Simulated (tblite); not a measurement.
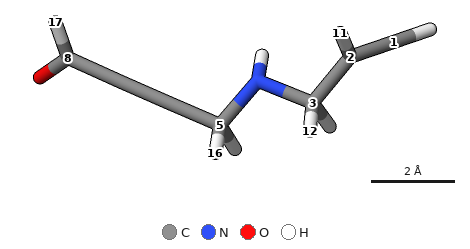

The starting structure (stick view, seen at a tilt; atoms are numbered from 1 in the order of the input). Bond lengths as drawn: C–C 1.21 to 1.49 Å, C–H 1.07 to 1.11 Å, C–N 1.45 to 1.46 Å, C–O 1.23 Å and H–N 1.03 Å.

# Run report: C₇H₈NO, geometry relaxation (part 1 of 4)

- system: C₇H₈NO, multiplicity 2
- method: GFN2-xTB geometry optimisation, gas phase (tblite 0.8.0)

It belongs to a series of runs on one base structure; here: H removed from sp2 C.

Input
```
{"job": {"kind": "relax", "xc": "GFN2-xTB", "basis": "xTB"}, "charge": 0, "multiplicity": 2}
C     -2.279400    -1.507600     2.686400
C     -2.250600    -0.675400     1.670400
C     -1.567400    -0.954300     0.372700
N     -0.447100    -0.033800     0.194200
C      0.211600    -0.268300    -1.071900
C      1.337000     0.658600    -1.214200
C      2.269400     1.419900    -1.323100
C      3.381700     2.335400    -1.438500
O      4.432400     1.973800    -1.954800
H     -2.327800    -2.177400     3.519200
H     -2.716000     0.293300     1.789500
H     -2.315200    -0.796800    -0.427300
H     -1.249000    -1.993500     0.328600
H      0.229100    -0.224300     0.945800
H      0.571900    -1.289900    -1.150000
H     -0.493000    -0.095800    -1.890800
H      3.205400     3.348100    -1.046100
```

The first line tells a small driver script what to run in tblite; the rest is the geometry in Å.

Launched with:
```bash
OMP_NUM_THREADS=1 python <driver script> task.json out
```

What the program printed
```
step      E/eV     max force
  0    -702.20855    2.796
  1    -702.27862    2.553
  2    -702.33642    0.625
  3    -702.34140    1.053
  4    -702.35417    0.253
  5    -702.36052    0.389
  6    -702.36424    0.281
  7    -702.36690    0.148
  8    -702.37027    0.176
  9    -702.37218    0.192
 10    -702.37405    0.104
 11    -702.37475    0.054
 12    -702.37519    0.057
 13    -702.37566    0.075
 14    -702.37624    0.064
 15    -702.37680    0.061
 16    -702.37739    0.058
 17    -702.37819    0.096
 18    -702.37968    0.147
 19    -702.38249    0.197
 20    -702.38616    0.307
 21    -702.39404    0.343
 22    -702.40518    0.318
 23    -702.41114    0.385
 24    -702.42139    0.294
 25    -702.42967    0.220
 26    -702.44076    0.245
 27    -702.44820    0.305
 28    -702.46263    0.276
 29    -702.47505    0.273
 30    -702.48102    0.509
 31    -702.48863    0.214
 32    -702.49157    0.148
 33    -702.49516    0.109
 34    -702.49704    0.134
 35    -702.49959    0.108
 36    -702.50102    0.073
 37    -702.50190    0.055
 38    -702.50240    0.063
 39    -702.50284    0.047
 40    -702.50318    0.048
 41    -702.50342    0.039
 42    -702.50364    0.058
 43    -702.50392    0.069
 44    -702.50428    0.057
 45    -702.50462    0.044
 46    -702.50486    0.041
 47    -702.50504    0.035
 48    -702.50521    0.035
 49    -702.50536    0.023
 50    -702.50546    0.021
 51    -702.50555    0.023
 52    -702.50566    0.027
 53    -702.50580    0.028
 54    -702.50598    0.036
 55    -702.50619    0.042
 56    -702.50646    0.042
 57    -702.50684    0.055
 58    -702.50727    0.054
 59    -702.50761    0.039
 60    -702.50784    0.036
 61    -702.50804    0.036
 62    -702.50827    0.040
 63    -702.50853    0.047
 64    -702.50878    0.040
 65    -702.50899    0.065
 66    -702.50915    0.049
 67    -702.50933    0.033
 68    -702.50958    0.039
 69    -702.50987    0.044
 70    -702.51027    0.056
 71    -702.51071    0.058
 72    -702.51103    0.046
 73    -702.51121    0.046
 74    -702.51139    0.058
 75    -702.51157    0.049
 76    -702.51189    0.036
 77    -702.51202    0.027
 78    -702.51221    0.025
 79    -702.51231    0.024
 80    -702.51237    0.036
 81    -702.51246    0.028
 82    -702.51254    0.038
 83    -702.51262    0.023
 84    -702.51266    0.015
 85    -702.51274    0.031
 86    -702.51283    0.043
 87    -702.51293    0.039
 88    -702.51302    0.028
 89    -702.51312    0.033
 90    -702.51324    0.055
 91    -702.51338    0.052
 92    -702.51351    0.066
 93    -702.51361    0.036
 94    -702.51370    0.032
 95    -702.51377    0.029
 96    -702.51383    0.027
 97    -702.51388    0.026
 98    -702.51392    0.025
 99    -702.51397    0.022
100    -702.51403    0.016
101    -702.51409    0.023
102    -702.51414    0.020
103    -702.51420    0.022
104    -702.51427    0.030
105    -702.51439    0.033
106    -702.51456    0.059
107    -702.51473    0.060
108    -702.51491    0.037
109    -702.51501    0.059
110    -702.51499    0.072
111    -702.51507    0.020
112    -702.51508    0.015
113    -702.51510    0.010
```

Trajectory as extended XYZ (Å, eV, eV/Å), 47 of the 114 frames kept, from step=0 to step=113
```
17
Properties=species:S:1:pos:R:3:forces:R:3 step=0 energy=-702.20855
C    -2.2794   -1.5076    2.6864    0.0480   0.6210  -0.8330
C    -2.2506   -0.6754    1.6704   -0.1650  -1.4740   2.3700
C    -1.5674   -0.9543    0.3727   -0.2370   0.4650  -0.5490
N    -0.4471   -0.0338    0.1942   -0.1820  -0.2710   0.4280
C     0.2116   -0.2683   -1.0719    0.5810   0.7620  -0.0960
C     1.3370    0.6586   -1.2142   -0.0730  -0.1160  -0.1690
C     2.2694    1.4199   -1.3231   -0.0730   0.4600   0.2460
C     3.3817    2.3354   -1.4385    0.8240  -1.5200  -0.8580
O     4.4324    1.9738   -1.9548   -1.1480   0.8560   0.7180
H    -2.3278   -2.1774    3.5192    0.0160   0.4510  -0.5880
H    -2.7160    0.2933    1.7895   -0.0150   0.3280  -0.2960
H    -2.3152   -0.7968   -0.4273    0.3600   0.1010   0.0390
H    -1.2490   -1.9935    0.3286    0.0910  -0.4460   0.0230
H     0.2291   -0.2243    0.9458   -0.3030   0.2600  -0.2230
H     0.5719   -1.2899   -1.1500    0.3060  -0.5420  -0.1970
H    -0.4930   -0.0958   -1.8908   -0.0650   0.1140  -0.0100
H     3.2054    3.3481   -1.0461    0.0340  -0.0500  -0.0040
17
Properties=species:S:1:pos:R:3:forces:R:3 step=2 energy=-702.33642
C    -2.2790   -1.5117    2.6894    0.0340   0.1310  -0.2200
C    -2.2540   -0.6915    1.7048   -0.0120  -0.0010   0.2080
C    -1.5719   -0.9467    0.3643   -0.0100  -0.2350   0.3110
N    -0.4523   -0.0393    0.2016   -0.0790   0.0310  -0.1800
C     0.2234   -0.2539   -1.0733    0.0870  -0.0710   0.0470
C     1.3408    0.6605   -1.2191   -0.4730  -0.4050  -0.0550
C     2.2621    1.4264   -1.3165    0.3110   0.5060   0.0900
C     3.3808    2.3103   -1.4476   -0.0560  -0.0480  -0.0190
O     4.4267    1.9873   -1.9482    0.0300   0.1630   0.0360
H    -2.3272   -2.1645    3.5024   -0.0190  -0.1540   0.1730
H    -2.7150    0.2990    1.7818    0.0960  -0.0050  -0.1810
H    -2.3077   -0.7933   -0.4274    0.0640   0.1730  -0.1280
H    -1.2476   -2.0026    0.3288   -0.0720  -0.0240  -0.0230
H     0.2225   -0.2180    0.9421   -0.0930   0.1450   0.0950
H     0.5791   -1.3006   -1.1551    0.1380   0.0660  -0.1410
H    -0.4940   -0.0926   -1.8904    0.0690   0.1210   0.0880
H     3.2063    3.3434   -1.0473   -0.0150  -0.3940  -0.1020
17
Properties=species:S:1:pos:R:3:forces:R:3 step=5 energy=-702.36052
C    -2.2776   -1.5161    2.6912    0.0030   0.0950  -0.0900
C    -2.2537   -0.6883    1.7138    0.0490  -0.1400   0.0510
C    -1.5754   -0.9553    0.3755    0.0200   0.0380  -0.1090
N    -0.4575   -0.0412    0.1973   -0.0160  -0.0770   0.0120
C     0.2268   -0.2581   -1.0717   -0.0280  -0.0040   0.0150
C     1.3383    0.6572   -1.2263   -0.1350  -0.1250   0.0130
C     2.2536    1.4370   -1.3069    0.1060   0.0650  -0.0120
C     3.3803    2.3032   -1.4513   -0.2940   0.0370   0.1300
O     4.4289    1.9991   -1.9458    0.3200  -0.1270  -0.1810
H    -2.3283   -2.1691    3.5069   -0.0190  -0.0820   0.1100
H    -2.7088    0.3016    1.7680    0.0370   0.0730  -0.0710
H    -2.2993   -0.7822   -0.4317    0.0720   0.0470   0.0600
H    -1.2521   -2.0083    0.3281   -0.0670  -0.0590   0.0210
H     0.2127   -0.2048    0.9460   -0.0650   0.1530   0.0720
H     0.5903   -1.2990   -1.1660    0.0950   0.0100  -0.0880
H    -0.4895   -0.0840   -1.8846    0.0110   0.0560   0.0090
H     3.2040    3.3205   -1.0524   -0.0880   0.0370   0.0580
17
Properties=species:S:1:pos:R:3:forces:R:3 step=7 energy=-702.36690
C    -2.2771   -1.5175    2.6927   -0.0140  -0.0150   0.0690
C    -2.2516   -0.6902    1.7166    0.0130  -0.0140  -0.0610
C    -1.5756   -0.9573    0.3753    0.0560  -0.0340  -0.0210
N    -0.4600   -0.0452    0.1965    0.0410  -0.0230  -0.0020
C     0.2267   -0.2603   -1.0706    0.0060   0.0090  -0.0030
C     1.3366    0.6549   -1.2289   -0.0450  -0.0340   0.0510
C     2.2497    1.4393   -1.3032    0.0960  -0.0560  -0.0600
C     3.3781    2.2994   -1.4520    0.0470   0.0010  -0.0040
O     4.4336    2.0009   -1.9481   -0.0800  -0.0710  -0.0150
H    -2.3294   -2.1730    3.5116   -0.0100   0.0210  -0.0130
H    -2.7043    0.3051    1.7595    0.0660  -0.0220  -0.0210
H    -2.2933   -0.7758   -0.4309   -0.0300   0.0210   0.0020
H    -1.2568   -2.0131    0.3287   -0.0660  -0.0230   0.0050
H     0.2060   -0.1928    0.9506   -0.0240   0.1210   0.0810
H     0.5987   -1.2981   -1.1741    0.0390   0.0120  -0.0540
H    -0.4875   -0.0784   -1.8821   -0.0270   0.0190  -0.0200
H     3.1993    3.3139   -1.0515   -0.0670   0.0870   0.0650
17
Properties=species:S:1:pos:R:3:forces:R:3 step=10 energy=-702.37405
C    -2.2788   -1.5160    2.6988   -0.0210   0.0690  -0.0280
C    -2.2472   -0.6963    1.7148    0.0120  -0.0200   0.0280
C    -1.5718   -0.9637    0.3736   -0.0400  -0.0180   0.0160
N    -0.4580   -0.0525    0.1955    0.0010  -0.0030   0.0150
C     0.2281   -0.2623   -1.0709    0.0280   0.0090  -0.0120
C     1.3351    0.6536   -1.2250    0.0690   0.0740   0.0220
C     2.2546    1.4305   -1.3069   -0.0150  -0.0520  -0.0050
C     3.3779    2.2977   -1.4512   -0.0430   0.0120   0.0160
O     4.4288    1.9946   -1.9529   -0.0300   0.0490   0.0110
H    -2.3322   -2.1748    3.5154   -0.0030   0.0220  -0.0310
H    -2.6892    0.3046    1.7478    0.0450  -0.0320   0.0270
H    -2.2904   -0.7668   -0.4294   -0.0200  -0.0350   0.0040
H    -1.2703   -2.0233    0.3287    0.0070  -0.0290  -0.0420
H     0.1959   -0.1621    0.9667    0.0040   0.0420  -0.0200
H     0.6121   -1.2948   -1.1906   -0.0360   0.0010  -0.0070
H    -0.4884   -0.0702   -1.8808    0.0040  -0.0250   0.0250
H     3.1867    3.3139   -1.0435    0.0400  -0.0650  -0.0190
17
Properties=species:S:1:pos:R:3:forces:R:3 step=12 energy=-702.37519
C    -2.2804   -1.5131    2.7001   -0.0220   0.0180   0.0290
C    -2.2458   -0.6977    1.7145    0.0200   0.0110  -0.0280
C    -1.5725   -0.9659    0.3739    0.0120  -0.0150  -0.0240
N    -0.4578   -0.0539    0.1955   -0.0260  -0.0090  -0.0110
C     0.2299   -0.2618   -1.0713   -0.0120   0.0000   0.0260
C     1.3359    0.6553   -1.2226   -0.0410  -0.0270   0.0150
C     2.2572    1.4276   -1.3084    0.0110   0.0190   0.0140
C     3.3758    2.2978   -1.4504    0.0040  -0.0140  -0.0090
O     4.4262    1.9959   -1.9533    0.0330   0.0440  -0.0150
H    -2.3328   -2.1735    3.5139   -0.0020  -0.0110   0.0000
H    -2.6840    0.3028    1.7476    0.0200   0.0270   0.0210
H    -2.2914   -0.7674   -0.4290   -0.0110  -0.0340   0.0110
H    -1.2723   -2.0264    0.3263    0.0100  -0.0080  -0.0340
H     0.1949   -0.1546    0.9688    0.0020   0.0180  -0.0240
H     0.6122   -1.2942   -1.1937   -0.0220  -0.0040   0.0020
H    -0.4886   -0.0703   -1.8794    0.0110  -0.0110   0.0160
H     3.1865    3.3114   -1.0426    0.0130  -0.0060   0.0110
17
Properties=species:S:1:pos:R:3:forces:R:3 step=15 energy=-702.37680
C    -2.2868   -1.5041    2.7054   -0.0220   0.0090   0.0410
C    -2.2411   -0.6987    1.7123   -0.0130   0.0090   0.0200
C    -1.5723   -0.9717    0.3715    0.0070  -0.0060   0.0060
N    -0.4613   -0.0564    0.1942   -0.0140   0.0170  -0.0120
C     0.2300   -0.2618   -1.0685   -0.0250  -0.0140  -0.0130
C     1.3344    0.6563   -1.2171   -0.0050  -0.0240  -0.0080
C     2.2595    1.4236   -1.3078    0.0080   0.0060   0.0090
C     3.3754    2.2964   -1.4508    0.0520   0.0060  -0.0080
O     4.4275    2.0050   -1.9564    0.0200  -0.0080  -0.0310
H    -2.3337   -2.1740    3.5114    0.0110  -0.0370  -0.0060
H    -2.6724    0.3048    1.7504    0.0330   0.0350  -0.0240
H    -2.2954   -0.7743   -0.4274   -0.0070  -0.0140  -0.0120
H    -1.2729   -2.0324    0.3172    0.0200  -0.0010   0.0050
H     0.1930   -0.1415    0.9675   -0.0260  -0.0180   0.0030
H     0.6088   -1.2945   -1.1969    0.0120  -0.0180   0.0280
H    -0.4876   -0.0720   -1.8758   -0.0180   0.0200  -0.0370
H     3.1880    3.3071   -1.0392   -0.0320   0.0360   0.0380
17
Properties=species:S:1:pos:R:3:forces:R:3 step=17 energy=-702.37819
C    -2.2947   -1.4944    2.7139   -0.0290   0.0470   0.0180
C    -2.2377   -0.6991    1.7123   -0.0240  -0.0090   0.0560
C    -1.5718   -0.9778    0.3696   -0.0420   0.0060   0.0390
N    -0.4661   -0.0575    0.1920   -0.0030   0.0170  -0.0030
C     0.2279   -0.2632   -1.0671    0.0150   0.0120  -0.0560
C     1.3333    0.6555   -1.2131    0.0840   0.0360  -0.0300
C     2.2618    1.4203   -1.3062    0.0100  -0.0310  -0.0070
C     3.3788    2.2957   -1.4515   -0.0120   0.0270   0.0260
O     4.4310    2.0131   -1.9624   -0.0470  -0.0160  -0.0070
H    -2.3336   -2.1785    3.5090    0.0250  -0.0480  -0.0380
H    -2.6582    0.3102    1.7502    0.0480   0.0000  -0.0460
H    -2.2990   -0.7816   -0.4267    0.0050  -0.0070  -0.0060
H    -1.2719   -2.0383    0.3094    0.0260   0.0130   0.0430
H     0.1881   -0.1301    0.9666   -0.0400  -0.0370   0.0090
H     0.6072   -1.2961   -1.1977    0.0070  -0.0030   0.0400
H    -0.4881   -0.0714   -1.8755   -0.0150   0.0160  -0.0470
H     3.1862    3.3054   -1.0326   -0.0100  -0.0230   0.0100
17
Properties=species:S:1:pos:R:3:forces:R:3 step=20 energy=-702.38616
C    -2.3446   -1.4347    2.7680   -0.0270   0.1220   0.0100
C    -2.2261   -0.7001    1.7222    0.0080  -0.0320   0.0600
C    -1.5767   -1.0054    0.3676   -0.0640   0.0480   0.0550
N    -0.4935   -0.0578    0.1778    0.0220  -0.0220  -0.0030
C     0.2196   -0.2652   -1.0718    0.1020   0.0890  -0.0310
C     1.3388    0.6512   -1.2006    0.1380   0.0730  -0.0910
C     2.2817    1.4022   -1.2994   -0.0130  -0.0950  -0.0310
C     3.3941    2.2970   -1.4498   -0.2220  -0.0040   0.0740
O     4.4387    2.0514   -1.9951   -0.2320   0.0140   0.1050
H    -2.3250   -2.2148    3.4820    0.0660   0.0090  -0.3000
H    -2.5759    0.3397    1.7398    0.0430  -0.1390  -0.0560
H    -2.3181   -0.8244   -0.4235    0.0340   0.0120   0.0840
H    -1.2568   -2.0612    0.2825   -0.0010   0.0820   0.2170
H     0.1550   -0.0896    0.9609   -0.0560  -0.0670  -0.0160
H     0.5973   -1.3049   -1.1876   -0.0310   0.1280  -0.0090
H    -0.4926   -0.0664   -1.8875    0.1270  -0.0360   0.0130
H     3.1770    3.2949   -0.9956    0.1080  -0.1810  -0.0820
17
Properties=species:S:1:pos:R:3:forces:R:3 step=22 energy=-702.40518
C    -2.3679   -1.4045    2.7956   -0.0250   0.1020   0.0540
C    -2.2285   -0.6981    1.7361    0.1390   0.0850  -0.2730
C    -1.5837   -1.0073    0.3754    0.1060   0.0090  -0.0610
N    -0.5044   -0.0513    0.1693   -0.0140  -0.0110   0.0130
C     0.2208   -0.2585   -1.0823   -0.0250  -0.0130   0.1470
C     1.3507    0.6477   -1.2094   -0.2250  -0.1300  -0.0050
C     2.2937    1.3954   -1.2986   -0.0620   0.0060   0.0240
C     3.3902    2.3005   -1.4427   -0.1550  -0.0940  -0.0070
O     4.4257    2.0599   -2.0030    0.0440   0.0230  -0.0010
H    -2.3111   -2.2368    3.4435    0.0600  -0.1000  -0.2250
H    -2.5445    0.3459    1.7277   -0.0700   0.0110   0.0380
H    -2.3240   -0.8424   -0.4194   -0.0150   0.0000   0.1250
H    -1.2414   -2.0551    0.2991   -0.0490   0.0160   0.2040
H     0.1373   -0.1038    0.9554    0.0560   0.0310  -0.0090
H     0.5906   -1.3026   -1.1691   -0.0080   0.1220  -0.1220
H    -0.4890   -0.0651   -1.9041    0.1990  -0.0480   0.0810
H     3.1784    3.2880   -0.9835    0.0440  -0.0110   0.0180
17
Properties=species:S:1:pos:R:3:forces:R:3 step=25 energy=-702.42967
C    -2.3821   -1.3721    2.8094    0.0370   0.0080  -0.0540
C    -2.2180   -0.6941    1.7316   -0.0150   0.1650  -0.0040
C    -1.5801   -1.0092    0.3785    0.0690  -0.0240   0.0440
N    -0.5094   -0.0497    0.1675    0.0080   0.0230   0.0280
C     0.2214   -0.2552   -1.0761   -0.1010  -0.1060   0.0450
C     1.3450    0.6413   -1.2143   -0.0940  -0.0040   0.0900
C     2.2905    1.3844   -1.2968   -0.0860   0.0580   0.0240
C     3.3746    2.2935   -1.4400    0.1540   0.0050  -0.0570
O     4.4118    2.0676   -2.0052    0.0670  -0.0640  -0.0670
H    -2.2973   -2.2543    3.3890    0.0550  -0.0850  -0.1950
H    -2.5276    0.3476    1.7208   -0.0940   0.1420   0.0200
H    -2.3289   -0.8517   -0.4047   -0.0360  -0.0300   0.0040
H    -1.2391   -2.0541    0.3312    0.0160  -0.0960   0.0740
H     0.1292   -0.1009    0.9541    0.1140   0.0630   0.0500
H     0.5890   -1.2905   -1.1744    0.0680  -0.1400  -0.0510
H    -0.4681   -0.0676   -1.9066   -0.0570   0.0200  -0.0520
H     3.1821    3.2769   -0.9739   -0.1060   0.0640   0.1010
17
Properties=species:S:1:pos:R:3:forces:R:3 step=27 energy=-702.44820
C    -2.3849   -1.3527    2.8093    0.0370  -0.1400  -0.0040
C    -2.2145   -0.6758    1.7311   -0.1100   0.2110   0.0540
C    -1.5729   -1.0072    0.3860   -0.1290  -0.0330   0.1310
N    -0.5106   -0.0449    0.1709    0.0590  -0.1070   0.0220
C     0.2129   -0.2613   -1.0694    0.0950  -0.0490  -0.1790
C     1.3337    0.6352   -1.2157    0.1960   0.2020   0.1180
C     2.2762    1.3855   -1.2918    0.0150   0.0370  -0.0520
C     3.3733    2.2886   -1.4422   -0.0590   0.0900   0.0910
O     4.4088    2.0643   -2.0104   -0.0560  -0.0660  -0.0200
H    -2.2804   -2.2745    3.3281    0.0520   0.0090  -0.1800
H    -2.5336    0.3626    1.7168   -0.0520   0.1300   0.0100
H    -2.3320   -0.8594   -0.3923    0.0700  -0.0840   0.0000
H    -1.2329   -2.0549    0.3707    0.0170  -0.0280  -0.0230
H     0.1344   -0.1074    0.9533    0.0890   0.1110   0.0260
H     0.5934   -1.2927   -1.1779   -0.0130  -0.1330   0.0300
H    -0.4557   -0.0683   -1.9148   -0.1930  -0.0200  -0.0010
H     3.1777    3.2751   -0.9615   -0.0190  -0.1300  -0.0220
17
Properties=species:S:1:pos:R:3:forces:R:3 step=29 energy=-702.47505
C    -2.3814   -1.3372    2.7991   -0.0540  -0.0270  -0.0100
C    -2.2208   -0.6312    1.7366   -0.1250   0.0280   0.0520
C    -1.5692   -1.0046    0.4092   -0.0610   0.0400   0.0680
N    -0.5030   -0.0483    0.1778    0.1090  -0.2350  -0.0870
C     0.2094   -0.2738   -1.0732    0.1720   0.0570  -0.1010
C     1.3246    0.6379   -1.2056    0.1290   0.0480   0.0210
C     2.2594    1.3961   -1.2907    0.0890  -0.0040  -0.0590
C     3.3682    2.2871   -1.4395   -0.1490   0.0150   0.0820
O     4.3963    2.0488   -2.0170   -0.1380   0.0390   0.0670
H    -2.2491   -2.3031    3.2183    0.0810  -0.0610  -0.0400
H    -2.5569    0.3987    1.7144    0.0070   0.1120   0.0230
H    -2.3299   -0.8770   -0.3737    0.1680  -0.1120   0.0050
H    -1.2239   -2.0557    0.4329   -0.0750   0.1190  -0.0560
H     0.1555   -0.1108    0.9545   -0.0360   0.1060  -0.1050
H     0.5992   -1.3083   -1.1814   -0.0960   0.0640   0.0430
H    -0.4549   -0.0729   -1.9263   -0.1370  -0.0880   0.1700
H     3.1693    3.2666   -0.9453    0.1170  -0.1020  -0.0740
17
Properties=species:S:1:pos:R:3:forces:R:3 step=32 energy=-702.49157
C    -2.3854   -1.3303    2.7950   -0.0770   0.0240  -0.0180
C    -2.2298   -0.6064    1.7427   -0.0380   0.0010  -0.0240
C    -1.5686   -1.0040    0.4248    0.0500   0.0490  -0.0080
N    -0.4945   -0.0638    0.1753    0.0070   0.0150  -0.0300
C     0.2162   -0.2782   -1.0781   -0.0290  -0.0230   0.0450
C     1.3250    0.6410   -1.1954   -0.0320  -0.1200  -0.0810
C     2.2569    1.3983   -1.2937    0.0020  -0.0290   0.0070
C     3.3593    2.2866   -1.4345    0.0120  -0.0040  -0.0070
O     4.3826    2.0473   -2.0191    0.0060   0.0300  -0.0020
H    -2.2285   -2.3166    3.1538    0.0680  -0.0820   0.0200
H    -2.5620    0.4255    1.7171    0.0310   0.0190   0.0300
H    -2.3216   -0.8973   -0.3644    0.0890  -0.0350  -0.0560
H    -1.2253   -2.0537    0.4575   -0.0790   0.0430   0.0330
H     0.1651   -0.0973    0.9494   -0.0190   0.0320  -0.0390
H     0.5956   -1.3144   -1.1837    0.0080   0.0370  -0.0160
H    -0.4639   -0.0819   -1.9195   -0.0580  -0.0440   0.1160
H     3.1719    3.2573   -0.9370    0.0600   0.0870   0.0310
```

Timing: the GFN2-xTB geometry optimisation behind this (17 atoms in its input) needed 0.55 s (wall time) on one thread of Arm Neoverse V2, with a peak memory of 0.24 GiB. The host was shared with other jobs.
